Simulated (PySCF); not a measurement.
**C8H5ClO3W: density, localisation and related maps**

Input file:

```
{"job": {"kind": "uv", "xc": "B3LYP", "basis": "def2-SVPD", "ip": false, "nstates": 10}, "charge": 0, "multiplicity": 1}
W      0.104813     0.084796    -0.614717
C     -0.836404     0.537235     1.435976
C      0.525769     0.948813     1.555136
C      1.332980    -0.209706     1.435553
C      0.499489    -1.339315     1.230169
C     -0.853218    -0.881480     1.238408
H     -1.708315     1.181732     1.535489
H      0.882291     1.963667     1.722024
H      2.421669    -0.220722     1.418854
H      0.834277    -2.368458     1.113539
H     -1.739885    -1.508631     1.160660
Cl     2.433021     0.129169    -1.494007
C      0.184817     1.845975    -1.593777
O      0.237696     2.872750    -2.096303
C     -1.743681     0.225794    -1.357716
O     -2.808475     0.297459    -1.785255
C      0.091338    -1.345670    -2.030484
O      0.085487    -2.196470    -2.795852
```

Launched as:

```sh
OMP_NUM_THREADS=2 python probes_run.py task.json out
```

Geometry: PBE0-D3(BJ)/def2-SVP; core potentials replace the inner electrons of W.

These are results of B3LYP/def2-SVPD, SCF density, gas phase, scalar-relativistic core potentials on the heavy atoms (PySCF 2.14.0), not measurements.

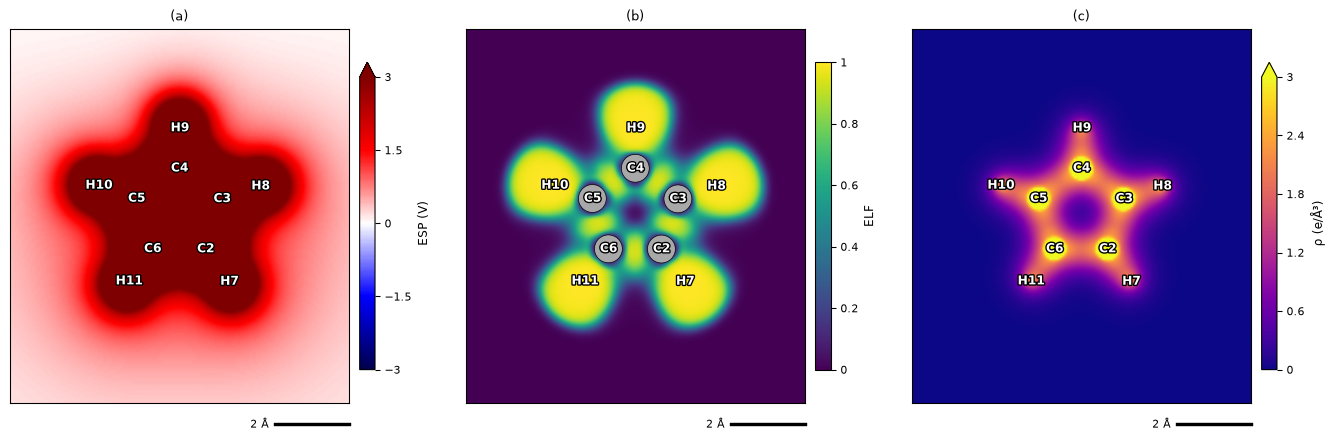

Figure 1. (a) electrostatic potential; (b) ELF; (c) electron density on the plane of atoms C4, C5 and H10. Grey discs cover the atomic cores in the ELF map.

**What do the fields say about this system?**

The section cuts through C and H sites. C–C (1.42 Å): ρ is about 2 e/Å³ halfway; the ELF peaks at about 0.95 between the atoms (localised, covalent bonding). C–H (1.09 Å): ρ is about 2 e/Å³ halfway; the ELF climbs to about 1 towards the hydrogen, as it does in any bond to H: a covalent bond by its length. The potential has no marked negative region in this plane.

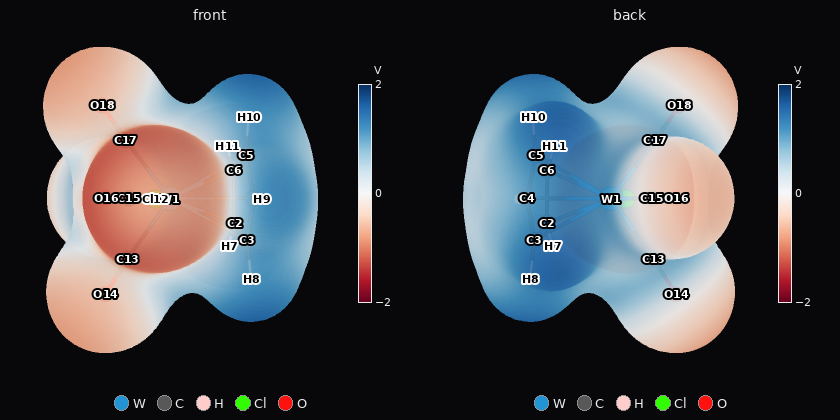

Figure 2. The electrostatic potential painted on the density surface at 0.002 e/bohr³, seen from the front and from behind; the colour scale runs from red (negative) to blue (positive).

**Describe the electrostatic potential map.**

The most negative region (about −1.2 V) lies over Cl12, the most positive (about +1.6 V) over H7 and H11.

**How polar is the molecule by this calculation?**

Its dipole moment is 5.60 D.

Time and hardware: the TDDFT B3LYP/def2-SVPD run behind this (18 atoms in its input) took 81 s on 2 threads of AMD EPYC 9R45, with a peak memory of 2.1 GiB. The host was shared with other jobs, which can slow a run.
